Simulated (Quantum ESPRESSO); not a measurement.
# Band structure of SbSI

A single layer of SbSI with a hexagonal cell, 3.8 Å from its lowest to its highest nuclei, with a = 3.961 Å in the plane. These bands were taken from a PBE calculation with spin–orbit coupling by Quantum ESPRESSO (a plane-wave cutoff of 1197 eV). Dots are the computed points. Zero is the top of the valence band.

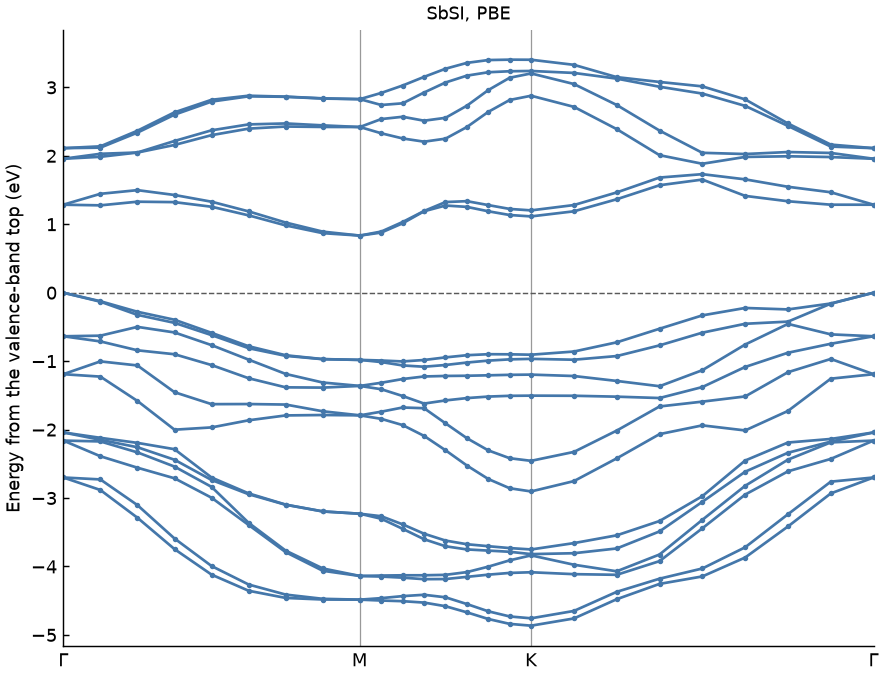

Along this path the valence-band top lies at Γ and the conduction-band bottom at M. The gap between them is 0.83 eV and indirect; the smallest vertical gap is 1.29 eV, at Γ. PBE as a rule gives too small a gap, so the measured one is probably larger.

```
point  highest filled (eV)  lowest empty (eV)  difference (eV)
    Γ                 0.00               1.29             1.29
    M                −0.98               0.83             1.82
    K                −0.91               1.11             2.02
```

Measured cost of this study's runs, whether or not they are used above (Quantum ESPRESSO's pw.x, PBE, spin-orbit, SbSI, 3 atoms, cutoff 88 Ry), all on 4 MPI ranks of Arm Neoverse V2, shared host:

| run | k-mesh | wall time |
| --- | --- | --- |
| SCF | 9×9×1 | 2.1 min |
| bands at fixed density | – | 86 s |

Each time is that of one step. Some steps read the files of earlier runs, which need not all be listed here.

[This study's Quantum ESPRESSO runs used version 7.5.]
